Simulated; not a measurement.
# 2H-MoOS monolayer: how its atoms lie

2H-MoOS monolayer; a = 2.981 Å in the plane. This is the relaxed structure, by PBE with D3(BJ) dispersion.

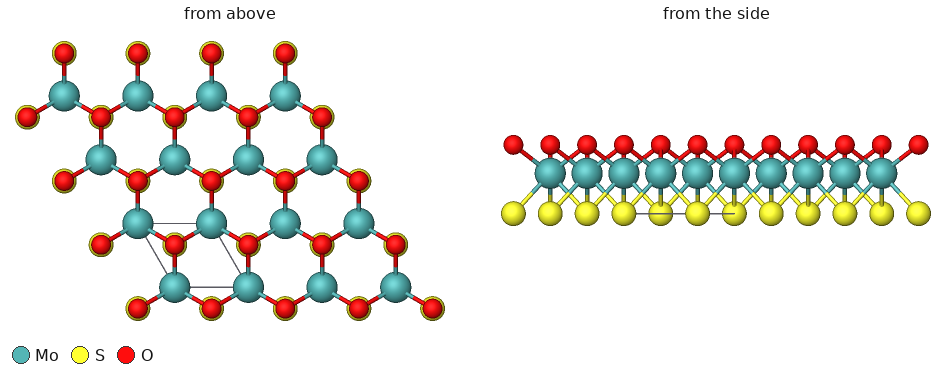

From bottom to top the planes hold S, Mo, O, and the layer measures 2.78 Å from the lowest to the highest nuclei. Around each Mo lie three S and three O, at the corners of a distorted trigonal prism, three at 2.07 Å and three at 2.37 Å. Seen from above, the lower neighbours of Mo hide right under the upper ones, as in any trigonal prism that stands upright.

Run time: 23 s on 4 threads of Arm Neoverse V1, shared host (cell relaxation, PBE-D3(BJ), MoSO, 3 atoms, k-mesh 12×12×1, cutoff 420 eV).
